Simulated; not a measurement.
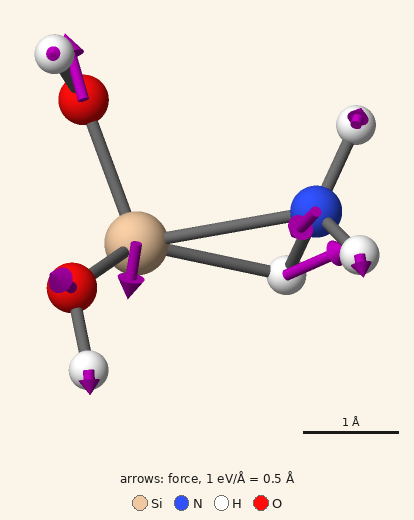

Starting geometry of SiNH$_{5}$O$_{2}$ with the computed forces as purple arrows. Style: ball-and-stick. Shown at a tilt.

The reaction that was planned forms N2–H3 and breaks Si1–N2, Si1–H3 (atoms numbered from 1 in input order).

Theory: RKS PBE0-D4/def2-SVP. (held fixed: the distance between atoms 2 (N) and 3 (H), the distance between atoms 1 (Si) and 2 (N), the distance between atoms 1 (Si) and 3 (H), counting from 1; force threshold 0.04 eV/Å; at most 150 steps)

What follows when this structure is relaxed?

It isn't relaxed: the largest force vector, on an H atom, is 1.91 eV/Å. The final displacements have little in common with the starting forces (cosine between the two patterns 0.08). Over 9 accepted moves (11 points after the start) the energy falls by 0.176 eV. The largest force component left free by the constraints goes from 1.4 to 0.012 eV/Å. The line search rejected the trial steps at points 3, 10 of the run, counted from 0. The largest move after the best rigid fit is that of an H atom, 0.46 Å. Largest moves by element: H 0.46 Å, O 0.28 Å, N 0.11 Å, Si 0.08 Å. Some distances before and after: O–Si 1.621 → 1.677 Å, O–Si 1.651 → 1.692 Å, H–O 0.951 → 0.962 Å, H–N 1.015 → 1.020 Å. Bond angles that change, for instance: H–N–H 120.2° → 111.5°, Si–O–H 120.1° → 112.7°, H–Si–O 124.9° → 117.8°. Among other motions, groups turn about O–Si by about 60°.

The PBE0-D4/def2-SVP run behind this (9 atoms in its input) took 18 s (wall time) on 4 threads of Intel Xeon at 2.7 GHz. The command was `dft run in.yaml --threads 4 --pin off --events-out ev --progress --plain --max-ram 9574MiB`. The host was shared, so the time is rough. The program was a development build.
